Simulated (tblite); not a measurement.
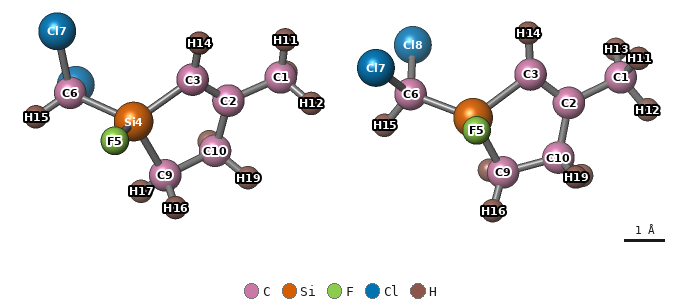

Two geometries of C$_{6}$H$_{9}$Cl$_{2}$FSi, drawn at one scale. One is the start of a relaxation, the other its converged end. Style: ball-and-stick. Shown at a tilt.

All numbers below come from GFN2-xTB geometry optimisation, gas phase in tblite 0.8.0. 

Which one is relaxed?

Answer. The left one is the relaxed one. The energy falls by 82.0 kJ/mol in 137 geometry steps. An H atom moves most after the best rigid fit: 1.39 Å. By element the largest moves are H 1.39 Å, Cl 1.26 Å, F 0.62 Å, C 0.52 Å, Si 0.18 Å. Among the contacts that change: C–Si 1.810 → 1.924 Å, F–Si 1.703 → 1.625 Å, C–C 1.432 → 1.505 Å, C–C 1.469 → 1.539 Å. Bond angles that change, for instance: F–Si–C 115.2° → 102.0°, C–Si–F 104.6° → 117.3°, C–C–H 130.2° → 121.6°. Among other motions, torsion angles change about C–C by about 60°, C–C by about 55°, C–Si by about 50°.

Timing: the GFN2-xTB geometry optimisation behind this (19 atoms in its input) took 2.8 s (wall time) on one thread of Arm Neoverse N1, with a peak memory of 0.18 GiB. The host was shared with other jobs, which can slow a run.
